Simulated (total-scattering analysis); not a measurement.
# Neighbours and bond angles in liquid B₂O₃

The sample is liquid B₂O₃ at 1500 K, 70 atoms in a periodic box. The method: ab initio molecular dynamics, DFT, PBE, plane waves, PAW, Langevin thermostat, no spin, fixed volume, run in the unnamed code. The density is 1.43 g/cm³. All curves are averages over 0.7 ps. That is long enough for bond lengths and angles, too short for slow changes of the network. It starts from the last frame of a classical run.

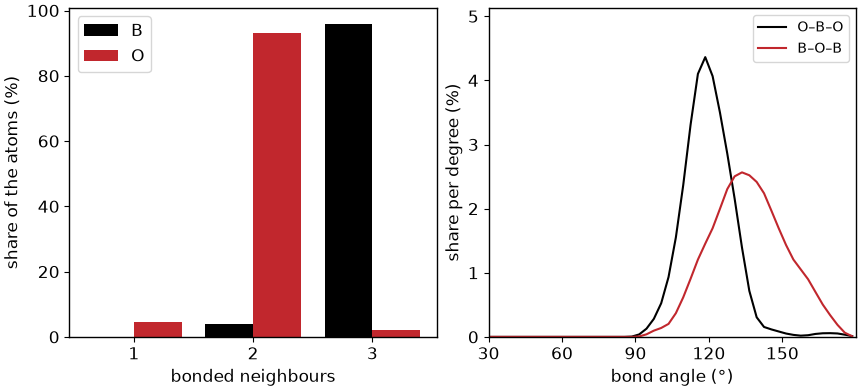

Two atoms count as bonded up to 2.04 Å for B–O, the first minimum of their pair function; no other pairs are counted. 96 % of the B atoms have three neighbours (2.96 on average). 93 % of the O atoms have two neighbours (1.98 on average). The O–B–O angle is most often about 118°, near the 120° in a flat triangle. The B–O–B angle is most common between 128° and 142°, the angle at the corner that two polyhedra share. 5 % of the oxygen atoms are bound to one network former alone (non-bridging).

Values given without a source come from calculations.

Measured cost: 64 min on 4 threads of Arm Neoverse V2, shared host (unnamed code, dynamics of 917 steps, PBE, B2O3, 70 atoms, k-mesh 1×1×1, cutoff 420 eV).
